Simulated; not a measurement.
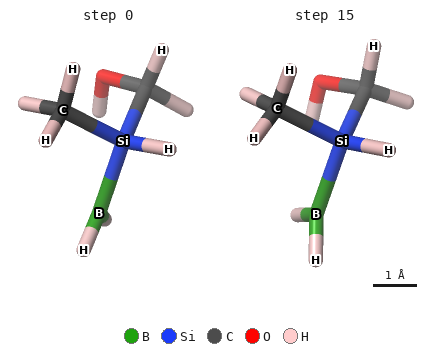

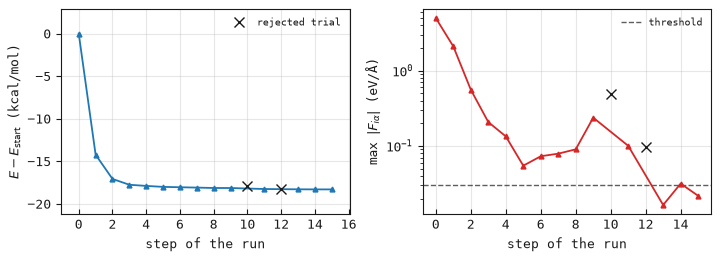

First and last geometry of a relaxation of C₂H₉BOSi (coarse preliminary run), with the history of the run. The picture is a stick view, seen from a free direction.

The start comes from a force field.

Level of theory: RKS PBE-D4/def2-SVP. Settings: force threshold 0.03 eV/Å; at most 200 steps.

What do the curves and the structures tell?

It converged. An H atom moves most after the best rigid fit: 0.55 Å. Largest moves by element: H 0.55 Å, O 0.16 Å, C 0.10 Å, B 0.09 Å, Si 0.07 Å. Near-neighbour distances that change, for instance: C–H 1.229 → 1.118 Å, B–Si 1.922 → 2.014 Å, C–O 1.339 → 1.429 Å, H–Si 1.440 → 1.512 Å. Bond angles that change, for instance: Si–C–H 105.5° → 112.1°, O–C–H 112.6° → 106.8°, H–C–H 104.8° → 109.2°. Among other motions, groups turn about B–Si by about 30°, C–O by about 20°. After 13 accepted moves (15 points after the start) the energy has fallen by 18.3 kcal/mol. Largest force component: 5 eV/Å at the start, 0.022 eV/Å at the end. The line search rejected the trial steps at points 10, 12 of the run, counted from 0. The run took 19 s on 4 threads of AMD EPYC 9B14, on a shared host.

```
step  E − E(0), kcal/mol  largest force component, eV/Å      note
   0                0.00                         4.9899          
   1              -14.22                         2.0960          
   2              -17.07                         0.5576          
   3              -17.75                         0.2073          
   4              -17.88                         0.1339          
   5              -18.00                         0.0546          
   6              -18.04                         0.0729          
   7              -18.08                         0.0789          
   8              -18.13                         0.0901          
   9              -18.13                         0.2373          
  10              -17.95                         0.4831  rejected
  11              -18.25                         0.1004          
  12              -18.24                         0.0966  rejected
  13              -18.28                         0.0164          
  14              -18.29                         0.0316          
  15              -18.30                         0.0218
```
